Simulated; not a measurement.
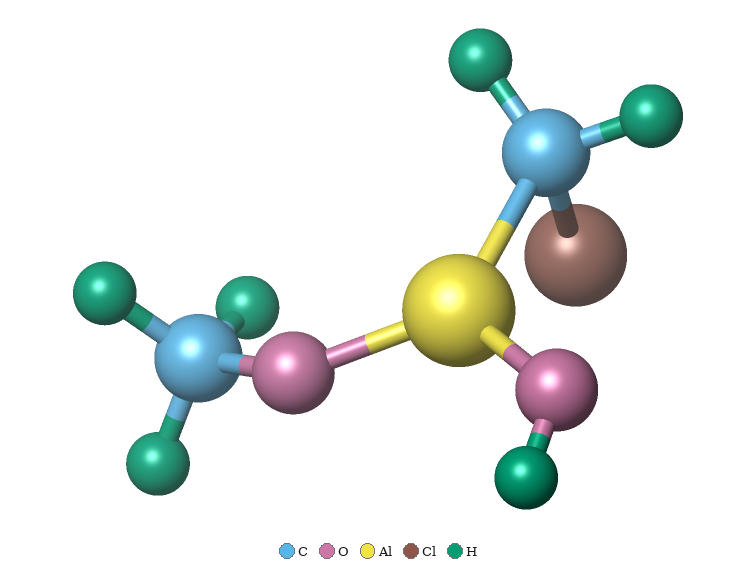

The picture comes from a calculation with the program.

Ball-and-stick drawing of a structure.

Identify the structure.

Formula C2H6AlClO2. SMILES: `C[O][Al]([OH])[CH2]Cl`. Among its groups: C–Cl bond. This geometry has C1 symmetry. Coordination, clear cases only: 1 C tetrahedral; 2 O bent; 1 Al trigonal planar.

The run behind this (12 atoms in its input) needed 41 s of wall time on 2 threads of AMD EPYC 7R13. The host was shared, so the time is rough. The program was a development build.
